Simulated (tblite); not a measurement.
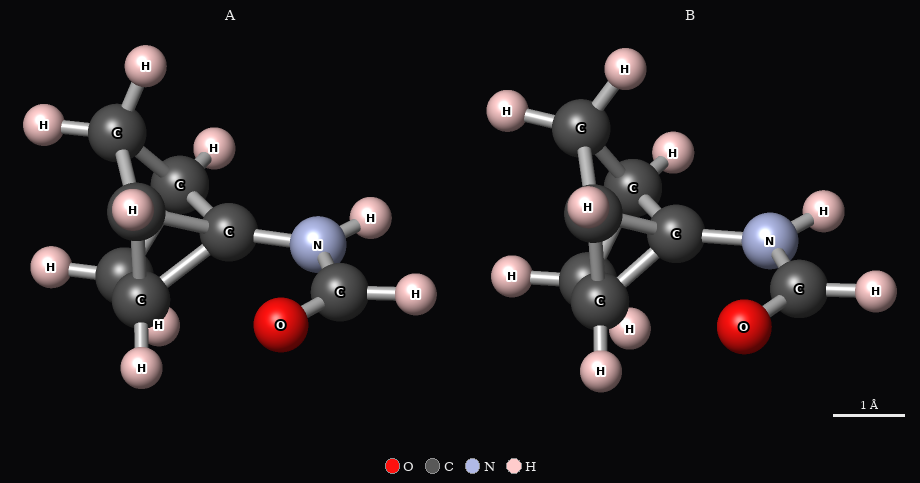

Two geometries of C$_{7}$H$_{9}$NO (charge +1, multiplicity 2), drawn at one scale. One is the start of a relaxation, the other its converged end. A ball-and-stick model, seen from a free direction.

All numbers below come from GFN2-xTB geometry optimisation, gas phase (tblite). 

> Which geometry has the lower energy?

Structure A is the relaxed one. An H atom moves most after the best rigid fit: 0.29 Å. Largest moves by element: H 0.29 Å, C 0.18 Å, N 0.13 Å, O 0.09 Å. Some distances before and after: C–C 1.453 → 1.581 Å, C–O 1.245 → 1.190 Å, C–C 1.473 → 1.522 Å, H–N 1.061 → 1.016 Å. Bond angles that change, for instance: C–C–C 115.1° → 102.0°, C–C–H 107.8° → 115.3°, O–C–H 119.2° → 126.3°. After 44 geometry steps the energy has fallen by 109.8 kJ/mol.

Run time: the GFN2-xTB geometry optimisation behind this (18 atoms in its input) took 0.31 s (wall time) on one thread of Arm Neoverse V1, with a peak memory of 0.18 GiB. The host was shared with other jobs, which can slow a run.
